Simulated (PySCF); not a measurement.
Input file:

```
{"job": {"xc": "B97-2", "basis": "6-31G*", "kind": "nmr", "pop": true}, "charge": 0, "multiplicity": 1}
O     -1.831803    -2.041249     0.605294
N     -0.669901    -1.556283     0.404280
C      0.403023    -2.364122     0.503748
C      1.675638    -1.887642     0.296363
C      1.860800    -0.552031    -0.018942
C      0.757403     0.288420    -0.123079
Si     0.976397     2.126103    -0.549379
C     -0.509246    -0.239355     0.092836
B     -1.793484     0.672509    -0.019642
O     -1.537075     1.965853    -0.340933
O     -3.040365     0.230095     0.179456
H      0.183206    -3.390852     0.753449
H      2.511821    -2.564292     0.383848
H      2.853313    -0.163708    -0.183547
H      0.597267     2.992065     0.561379
H      2.445604     2.236439    -0.670000
H      0.435833     2.444626    -1.866048
H     -2.301698     2.537570    -0.415409
H     -3.026535    -0.724893     0.398865
```

Launched as:

```sh
OMP_NUM_THREADS=1 python ens_run.py task.json out
```

Geometry: GFN2-xTB.

Computed with PySCF, B97-2/6-31G*, SCF density, gas phase, non-relativistic.

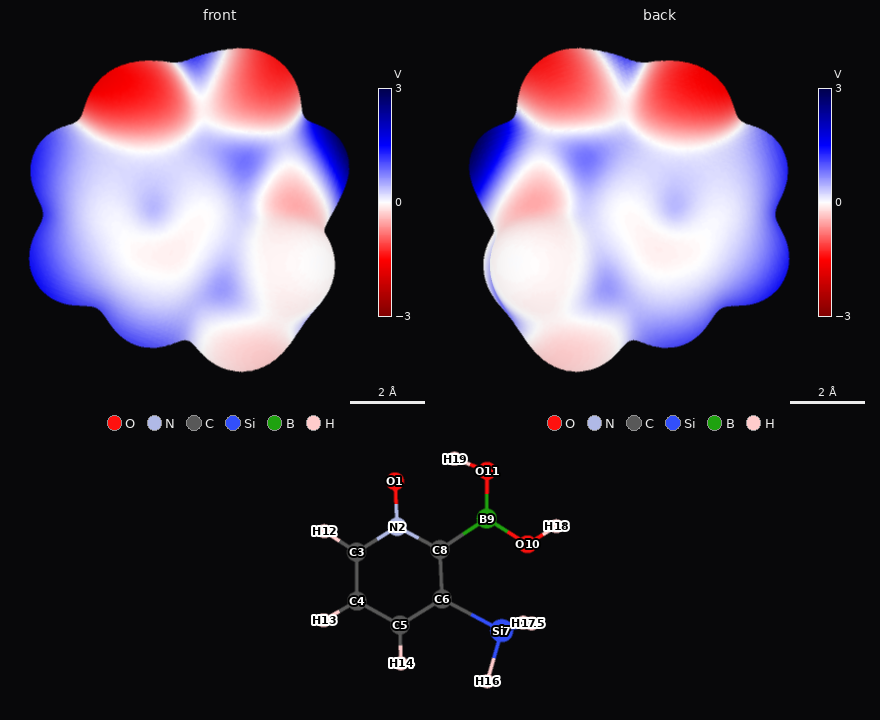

C5H8BNO3Si. The electrostatic potential painted on the density surface at 0.002 e/bohr³, seen from the front and from behind; red is negative and blue positive. The bare structure is drawn below in the same view.

Where is the surface potential most negative and most positive?

Answer. The most negative region (about −1.6 V) lies over O1, the most positive (about +2.7 V) over H18. O1 is a likely acceptor of a hydrogen bond.

The B97-2/6-31G* NMR shielding run behind this (19 atoms in its input) needed 43 s of wall time on one thread of Arm Neoverse V1, with a peak memory of 1 GiB. The host was shared, so the time is rough.
